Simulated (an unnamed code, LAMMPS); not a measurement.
# Electronic structure of free surface of ionic liquid triethylsulfonium formate with water at 380 K (81 atoms), part 2 of 2

Wanted: forces, charges and levels of free surface of ionic liquid triethylsulfonium formate with water at 380 K (81 atoms).

unnamed code; Kohn-Sham DFT, PBE+D4, PAW (set soft_2), plane waves.

The cell: 21 C, 3 S, 50 H and 7 O. The network of contacts between molecules at the start is that of the classical potential that made the cell. The Brillouin zone is sampled at Γ only, in a cell whose shortest periodic width is 9 Å.

So far. Step 3 (Plane-wave single point): Neighbours are counted within 1.34 Å (H-C), 1.21 Å (H-O), 1.85 Å (C-C), 1.68 Å (C-O), 2.21 Å (C-S).

## 3. Plane-wave single point (continued)

Density of states as counts of states in windows of 1 eV (from the Fermi level), total and the larger projections:

| from (eV) | to (eV) | total | C p | H s | O p | S p | C s |
| --- | --- | --- | --- | --- | --- | --- | --- |
| -14 | -13 | 5.9 | 1.3 | 1.8 | 0.0 | 0.3 | 2.1 |
| -13 | -12 | 4.7 | 0.9 | 1.5 | 0.0 | 0.3 | 1.8 |
| -12 | -11 | 7.2 | 1.6 | 2.2 | 0.0 | 0.5 | 2.4 |
| -11 | -10 | 4.2 | 2.3 | 0.8 | 0.0 | 0.8 | 0.2 |
| -10 | -9 | 9.5 | 5.8 | 2.1 | 0.1 | 1.0 | 0.3 |
| -9 | -8 | 15.8 | 8.4 | 3.4 | 0.9 | 1.1 | 0.8 |
| -8 | -7 | 19.2 | 10.9 | 4.9 | 1.5 | 0.8 | 0.3 |
| -7 | -6 | 25.1 | 13.7 | 6.3 | 1.5 | 2.4 | 0.1 |
| -6 | -5 | 25.6 | 11.4 | 5.8 | 5.4 | 1.4 | 0.1 |
| -5 | -4 | 16.7 | 7.0 | 3.6 | 4.0 | 1.4 | 0.0 |
| -4 | -3 | 2.2 | 0.1 | 0.1 | 1.7 | 0.0 | 0.0 |
| -3 | -2 | 1.0 | 0.0 | 0.0 | 1.0 | 0.0 | 0.0 |
| -2 | -1 | 8.2 | 0.1 | 0.3 | 7.7 | 0.0 | 0.0 |
| -1 | 0 | 9.3 | 0.1 | 0.7 | 8.4 | 0.0 | 0.0 |
| 0 | 1 | 5.5 | 1.1 | 0.5 | 1.2 | 1.5 | 0.5 |
| 1 | 2 | 10.2 | 2.1 | 1.4 | 0.0 | 2.4 | 1.1 |
| 2 | 3 | 9.3 | 1.3 | 2.4 | 0.0 | 0.6 | 0.8 |
| 3 | 4 | 22.7 | 2.9 | 4.6 | 0.3 | 0.5 | 1.3 |
| 4 | 5 | 32.8 | 5.7 | 6.3 | 1.5 | 0.6 | 1.7 |

With fixed occupations the program's Fermi level is the highest filled level.

Between -22 and -14 eV lie 38 more states.

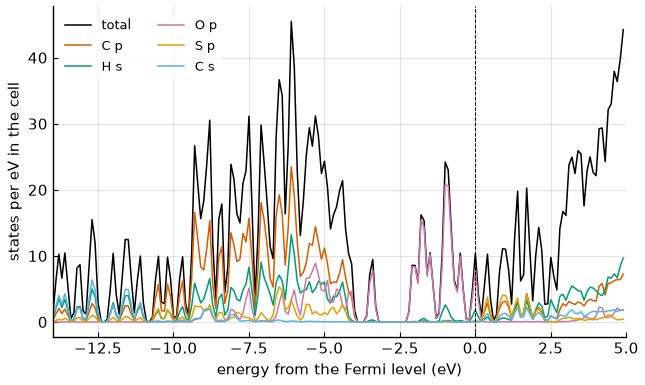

Total and projected density of states, with the broadening of the input.

The levels nearest the highest filled one (over half full), pooled over k-points and spins:

| level less the highest filled one (eV) | occupation |
| --- | --- |
| -1.04 | 2 |
| -0.942 | 2 |
| -0.930 | 2 |
| -0.778 | 2 |
| -0.491 | 2 |
| 0 | 2 |
| 0.391 | 0 |
| 0.866 | 0 |
| 1.05 | 0 |
| 1.37 | 0 |
| 1.39 | 0 |
| 1.71 | 0 |

Planar average of the electrostatic potential energy along the normal, with the Fermi level as zero, after a running mean with a triangular window 4 Å wide at its base:

| height (Å) | potential energy (eV) |
| --- | --- |
| 0.0 | 2.29 |
| 0.9 | 2.01 |
| 1.6 | 1.56 |
| 2.5 | 0.50 |
| 3.4 | -0.96 |
| 4.3 | -1.87 |
| 5.1 | -1.27 |
| 6.0 | 0.62 |
| 6.9 | 2.26 |
| 7.6 | 2.68 |
| 8.5 | 2.17 |
| 9.4 | 1.24 |
| 10.3 | 0.50 |
| 11.0 | 0.41 |
| 11.9 | 1.15 |
| 12.8 | 2.26 |
| 13.7 | 2.47 |
| 14.5 | 1.58 |
| 15.4 | 0.08 |
| 16.3 | -0.99 |
| 17.0 | -0.83 |
| 17.9 | 0.58 |
| 18.8 | 1.85 |
| 19.7 | 2.35 |
| 20.4 | 2.38 |
| 21.3 | 2.31 |

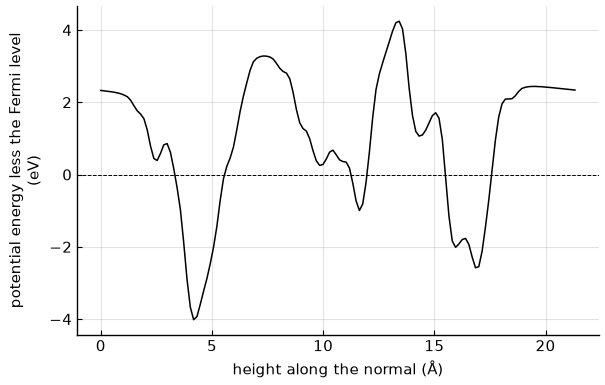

Planar average of the electrostatic potential energy; the dashed line is the Fermi level.

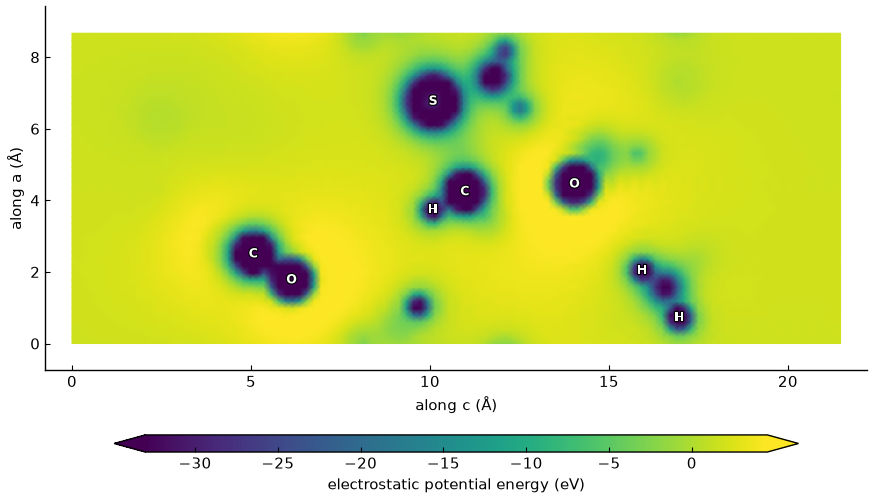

Electrostatic potential energy in the ca plane at fractional y = 0.703, with atoms of C and S and H and O within 0.2 Å of it. With pseudopotentials it is smooth inside the atoms' cores, unlike the true potential.

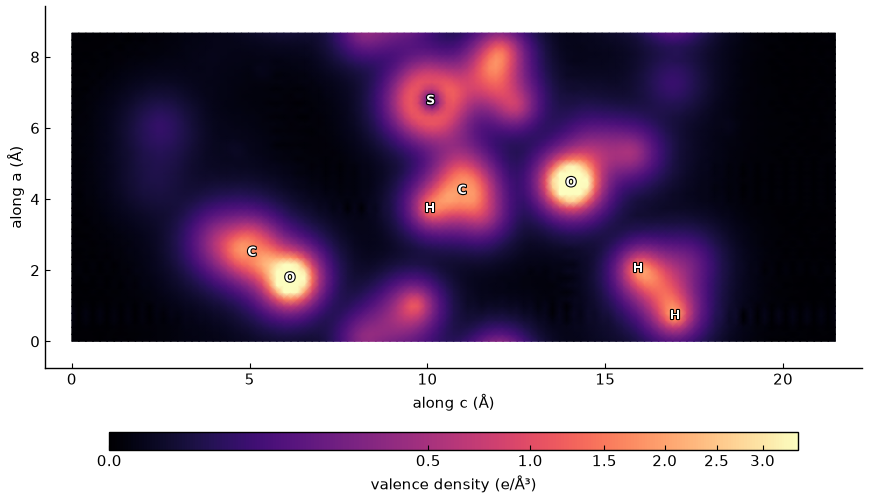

Valence density in the ca plane at fractional y = 0.703, with atoms of C and S and H and O within 0.2 Å of it. It is the smooth field of the valence electrons, not physical close to the nuclei. The colour scale is stretched toward low values.

Mean Löwdin charges: C -0.29, H +0.22, O -0.58, S +0.77 e (they miss 1.6 % of the electrons, so they add up to more than the cell's charge). Within 0.4 eV of the Fermi level the largest share is O p (69 % of the projected weight).

## 4. Distances and neighbours

Bonds and neighbours are counted at the geometry of the runs.

Normalised to the volume that the atoms fill. g(r), total and by pair (bins of 0.2 Å):

| r (Å) | total | H-H | H-C | H-O | H-S | C-C | C-O |
| --- | --- | --- | --- | --- | --- | --- | --- |
| 0.90 | 0.54 | 0.00 | 0.56 | 3.38 | 0.00 | 0.00 | 0.00 |
| 1.10 | 6.75 | 0.00 | 21.10 | 0.00 | 0.00 | 0.00 | 0.00 |
| 1.30 | 0.64 | 0.00 | 0.00 | 0.00 | 0.00 | 0.00 | 14.30 |
| 1.50 | 0.74 | 0.18 | 0.00 | 0.00 | 0.00 | 10.02 | 0.00 |
| 1.70 | 1.78 | 4.09 | 0.00 | 0.51 | 0.00 | 0.00 | 0.00 |
| 1.90 | 0.98 | 1.20 | 0.14 | 1.69 | 0.00 | 0.00 | 0.00 |
| 2.10 | 1.50 | 0.30 | 3.94 | 1.18 | 0.00 | 0.00 | 0.00 |
| 2.30 | 1.11 | 1.33 | 1.18 | 0.00 | 2.78 | 0.00 | 0.00 |
| 2.50 | 1.41 | 1.89 | 0.50 | 1.02 | 9.15 | 0.00 | 0.00 |
| 2.70 | 1.57 | 1.56 | 0.80 | 1.76 | 2.00 | 3.12 | 0.00 |
| 2.90 | 0.75 | 0.64 | 1.01 | 0.58 | 1.73 | 0.00 | 0.46 |
| 3.10 | 0.92 | 1.04 | 0.78 | 0.84 | 3.19 | 0.00 | 0.80 |
| 3.30 | 0.54 | 0.45 | 0.30 | 1.15 | 0.34 | 1.36 | 1.07 |
| 3.50 | 0.82 | 0.65 | 1.00 | 1.17 | 0.60 | 0.43 | 1.56 |
| 3.70 | 0.97 | 0.89 | 0.95 | 1.64 | 1.94 | 0.18 | 1.12 |
| 3.90 | 0.85 | 0.85 | 0.84 | 1.17 | 0.00 | 1.19 | 1.22 |
| 4.10 | 0.91 | 0.86 | 0.79 | 1.15 | 0.00 | 1.99 | 1.61 |
| 4.30 | 0.93 | 0.85 | 1.01 | 1.40 | 0.20 | 0.69 | 1.23 |
| 4.50 | 1.09 | 1.15 | 1.03 | 1.43 | 0.00 | 0.99 | 1.71 |
| 4.70 | 0.90 | 0.92 | 1.00 | 1.08 | 0.17 | 0.92 | 0.52 |
| 4.90 | 0.94 | 1.06 | 1.04 | 0.81 | 0.15 | 0.53 | 1.26 |
| 5.10 | 0.90 | 0.88 | 0.98 | 1.11 | 0.29 | 0.69 | 1.18 |
| 5.30 | 0.98 | 1.01 | 0.90 | 1.19 | 0.67 | 1.10 | 1.49 |
| 5.50 | 0.80 | 0.82 | 0.59 | 1.28 | 0.37 | 1.01 | 1.15 |
| 5.70 | 0.84 | 0.72 | 0.81 | 1.42 | 1.51 | 0.39 | 0.82 |
| 5.90 | 0.79 | 0.64 | 0.85 | 1.01 | 0.97 | 0.44 | 0.99 |
| 6.10 | 0.80 | 0.85 | 0.81 | 0.68 | 0.50 | 0.82 | 1.14 |
| 6.30 | 0.72 | 0.88 | 0.51 | 0.68 | 0.57 | 0.32 | 1.25 |

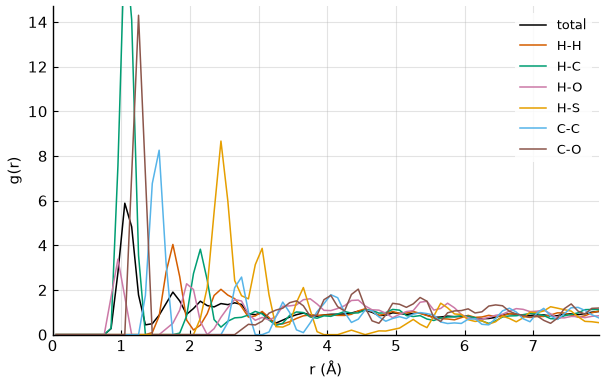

Pair distribution functions, lightly smoothed, with peaks cut at 14.

Bonds by pair of elements; cutoffs follow the first minimum of g(r), held within bounds set by covalent radii, and pairs that aren't listed don't count as bonded:

| pair A-B | cutoff (Å) | bonds | mean length (Å) | spread (Å) | shortest (Å) | B about A | A about B |
| --- | --- | --- | --- | --- | --- | --- | --- |
| H-C | 1.34 | 48 | 1.09 | 0.035 | 0.987 | 0.96 | 2.29 |
| H-O | 1.21 | 2 | 1 | 0 | 1 | 0.04 | 0.286 |
| C-C | 1.85 | 9 | 1.51 | 0.026 | 1.48 | 0.857 | 0.857 |
| C-O | 1.68 | 6 | 1.26 | 0.014 | 1.24 | 0.286 | 0.857 |
| C-S | 2.21 | 9 | 1.82 | 0.041 | 1.76 | 0.429 | 3 |

How many atoms have how many bonded neighbours:

| element | mean | 1 | 2 | 3 | 4 |
| --- | --- | --- | --- | --- | --- |
| C | 3.86 | 0 | 0 | 3 | 18 |
| H | 1 | 50 | 0 | 0 | 0 |
| O | 1.14 | 6 | 1 | 0 | 0 |
| S | 3 | 0 | 0 | 3 | 0 |

Bond angles, per cent of each kind in bins of 5°:

| angle (°) | C-C-H | H-C-H | H-C-S |
| --- | --- | --- | --- |
| 95–100 | 4.4 | 2.8 | 0.0 |
| 100–105 | 11.1 | 22.2 | 5.6 |
| 105–110 | 28.9 | 44.4 | 38.9 |
| 110–115 | 40.0 | 25.0 | 38.9 |
| 115–120 | 13.3 | 5.6 | 16.7 |
| 120–125 | 2.2 | 0.0 | 0.0 |

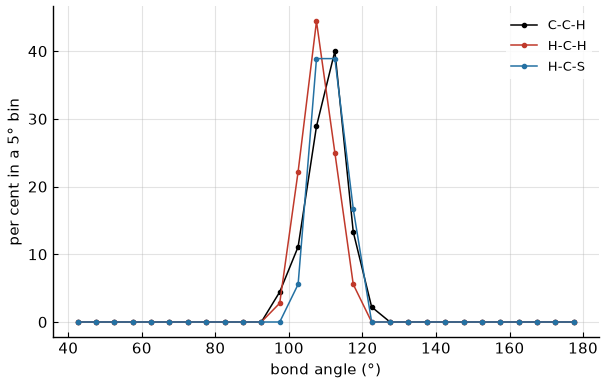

Distributions of the most common bond angles.

Bond angles (no mean is given where the spread exceeds 20°):

| angle | count | mean (°) | spread (°) |
| --- | --- | --- | --- |
| C-C-H | 45 | 110 | 5.1 |
| H-C-H | 36 | 107 | 4.5 |
| H-C-S | 18 | 111 | 3.8 |
| C-S-C | 9 | 95.7 | 2.2 |
| C-C-S | 9 | 109 | 3.2 |

Bond length by coordination (bonds to H left out):

| element | coordination | atoms | mean bond length (Å) |
| --- | --- | --- | --- |
| C | 3 | 3 | 1.26 |
| C | 4 | 18 | 1.62 |
| O | 1 | 6 | 1.26 |

Counting bonds as in the table, 86 % of C atoms have 4, all H atoms have 1, 86 % of O atoms have 1 and all S atoms have 3 bonded neighbours. The C-C-H angle averages 110° with a spread of 5°.

A closer look about H40, which bears the longest force: 11 atoms, nearest first, numbered in the order of the input, with positions taken from that point.

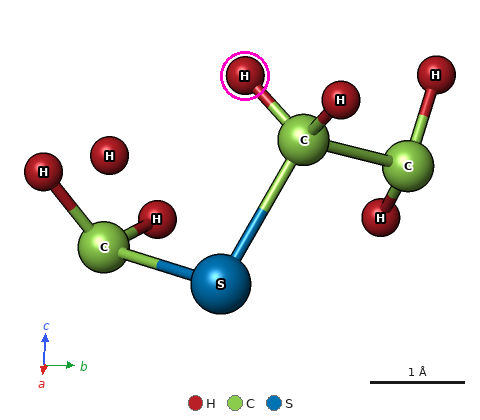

The atoms of the table, within 2.6 Å (arrows a, b, c point along x, y, z); some may hide others; the central atom is ringed.

| atom | x | y | z | distance (Å) | bonds | Löwdin charge (e) | Fx | Fy | Fz (eV/Å) |
| --- | --- | --- | --- | --- | --- | --- | --- | --- | --- |
| H40 | 0.00 | 0.00 | 0.00 | 0.00 | 1 | 0.26 | -2.44 | -3.46 | 2.48 |
| C28 | 0.45 | 0.67 | -0.57 | 0.99 | 4 | -0.40 | 1.23 | 3.81 | -2.60 |
| H41 | 1.23 | 1.05 | 0.06 | 1.62 | 1 | 0.25 | 1.17 | 0.23 | -0.21 |
| C29 | -0.47 | 1.79 | -0.98 | 2.10 | 4 | -0.47 | -0.37 | 0.61 | 1.21 |
| S25 | 0.89 | -0.12 | -2.11 | 2.29 | 3 | 0.82 | 2.13 | -0.93 | 1.29 |
| H43 | -1.07 | 2.04 | -0.09 | 2.30 | 1 | 0.24 | 0.06 | 0.47 | -0.12 |
| H33 | -0.04 | -2.10 | -1.19 | 2.42 | 1 | 0.22 | -0.55 | 0.68 | -0.24 |
| H34 | -1.26 | -0.87 | -1.90 | 2.44 | 1 | 0.23 | 0.17 | -0.81 | -0.02 |
| C24 | -0.30 | -1.41 | -2.04 | 2.50 | 4 | -0.33 | -0.63 | -0.97 | -0.64 |
| H42 | -1.20 | 1.53 | -1.72 | 2.59 | 1 | 0.21 | -0.73 | -0.55 | -0.77 |
| H35 | 2.17 | -1.38 | -0.50 | 2.62 | 1 | 0.25 | -0.89 | -0.49 | 3.45 |

The column of bonds counts only the pairs H-C within 1.34 Å, H-O within 1.21 Å, C-C within 1.85 Å, C-O within 1.68 Å, C-S within 2.21 Å; other neighbours, such as metal atoms beside each other in a compound, aren't counted, and periodic images can show an atom twice.

## 5. Summary of results

| Item | Value |
| --- | --- |
| free energy per atom | -157.3452 eV/atom |
| r.m.s. force component | 0.9836 eV/Å |
| gap (highest filled to lowest empty level) | 0.3907 eV |
| wall time of the 1 DFT run | 5.7 s |

In words: The highest filled and lowest empty levels differ by 0.391 eV (at Γ alone); a semilocal functional tends to put such gaps too low. Counting bonds as in the table, 86 % of C atoms have 4, all H atoms have 1, 86 % of O atoms have 1 and all S atoms have 3 bonded neighbours.

What to keep in mind: The force components of 0.98 eV/Å r.m.s. hold both thermal displacement and the mismatch between the potential that made the cell and DFT, above all in bond lengths inside molecules.

Measured cost of the runs behind these results (H50C21S3O7, 81 atoms), on shared hosts:

| program | run | level | k-mesh | cutoff | hardware | wall time |
| --- | --- | --- | --- | --- | --- | --- |
| unnamed code | SCF and DOS | PBE+D4 | 1×1×1 | 420 eV | 8 threads of Arm Neoverse V2 | 5.7 s |

[Hosts, paths, dates, database ids (printed as entryN), source tags and the programs' standing remarks are cut or masked in the printed files.]
